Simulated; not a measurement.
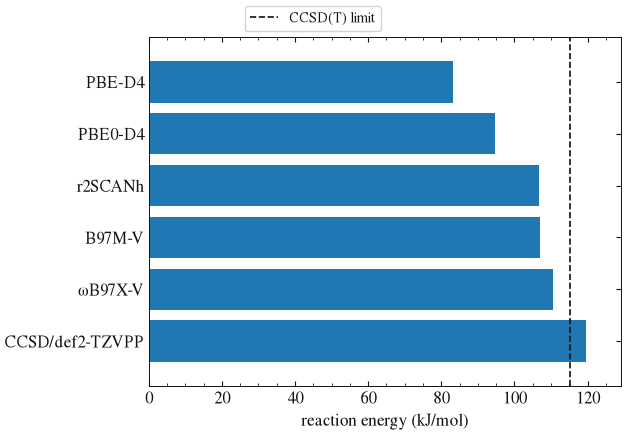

Electronic reaction energy of InSiH₄OBr ([SiH3][O][InH][Br]) + SiH₄O (O[SiH3]) → Si₂H₆O (O[SiH2][SiH3]) + InH₂OBr ([OH][InH][Br]) (SMILES in brackets) at several levels (functionals in def2-TZVPP unless a basis is named), isolated molecules at PBE0-D4 triple-zeta geometries, minima by their frequencies, no zero-point or thermal terms. The line is frozen-core CCSD(T) at the basis limit (MP2 extrapolated from triple and quadruple zeta, plus CCSD(T) less MP2 in a smaller set). No dispersion term is added to r2SCANh. The distance of CCSD/def2-TZVPP to the limit includes basis error. Core potentials past Kr.

**What do zero-point energy and temperature add?**

Zero-point change 2.6 kJ/mol; at 298.15 K and 1 bar the CCSD(T) limit plus thermal terms gives an enthalpy of reaction of 117.7 and a free energy of 118.8 kJ/mol (harmonic PBE0-D4 modes, ideal gas).

**Give the values.**

```
          level  kJ/mol  less CCSD(T) limit
         PBE-D4    83.1               −32.0
        PBE0-D4    94.6               −20.5
        r2SCANh   106.8                −8.2
         B97M-V   107.0                −8.0
        ωB97X-V   110.6                −4.5
CCSD/def2-TZVPP   119.6                 4.5
  CCSD(T) limit   115.1                 0.0
```

Note: no scalar relativity up to krypton; outer-core shells are correlated without core-valence functions, which makes the correlated values less sure; spin-orbit coupling is left out, and with In it can shift these values; one conformer of each flexible molecule.
